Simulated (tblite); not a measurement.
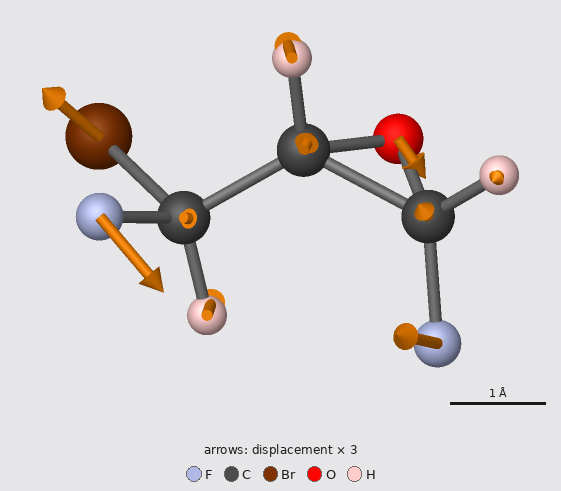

This is a relaxation of C3H3BrF2O. The starting structure is drawn; orange arrows show the displacements, magnified 3 times. The two geometries are superimposed by the best rigid fit.

The picture is a ball-and-stick view, seen at a tilt.

The calculation used GFN2-xTB geometry optimisation, gas phase (tblite). 

Question: What happened in the run?

Answer: The Br atom moves most after the best rigid fit: 0.37 Å. Largest moves by element: Br 0.37 Å, F 0.35 Å, H 0.27 Å, O 0.18 Å, C 0.11 Å. Near-neighbour distances that change, for instance: C–H 1.139 → 1.087 Å, C–F 1.393 → 1.353 Å, C–H 1.122 → 1.085 Å, C–O 1.400 → 1.365 Å. Bond angles that change, for instance: F–C–H 117.6° → 111.0°, C–C–H 117.5° → 123.5°, O–C–H 111.1° → 116.0°. Among other motions, torsion angles change about C–C by about 20°. The energy falls by 5.53 kcal/mol in 53 geometry steps.

Cost: the GFN2-xTB geometry optimisation behind this (10 atoms in its input) took 0.43 s on one thread of Arm Neoverse N1, with a peak memory of 0.18 GiB. The host was shared with other jobs, which can slow a run.
